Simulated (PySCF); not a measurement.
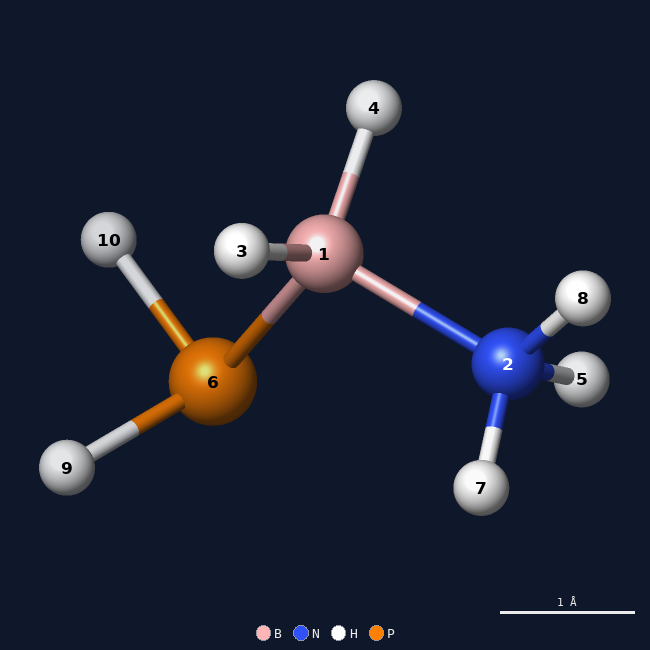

The view is orthographic, and the bar gives the scale. The geometry was computed by an optimisation with PBE0-D4/def2-TZVP. No frequency run is at hand to confirm it as a minimum.

Reconstruct the coordinates (Å) as seen: x to the right, y up, z towards the viewer, origin at the mean of the atomic positions.

```xyz
10
BH7NP
B   -0.18   0.52   0.22
N    1.20  -0.31   0.55
H   -0.80   0.54   1.26
H    0.19   1.61  -0.14
H    1.75  -0.42  -0.30
P   -1.01  -0.44  -1.29
H    1.00  -1.23   0.91
H    1.76   0.19   1.24
H   -2.11  -1.08  -0.65
H   -1.79   0.62  -1.80
```

Time and hardware: the PBE0-D4/def2-TZVP run behind this (10 atoms in its input) needed 4.4 min of wall time on 4 threads of Arm Neoverse V2. The host was shared with other jobs, which can slow a run.
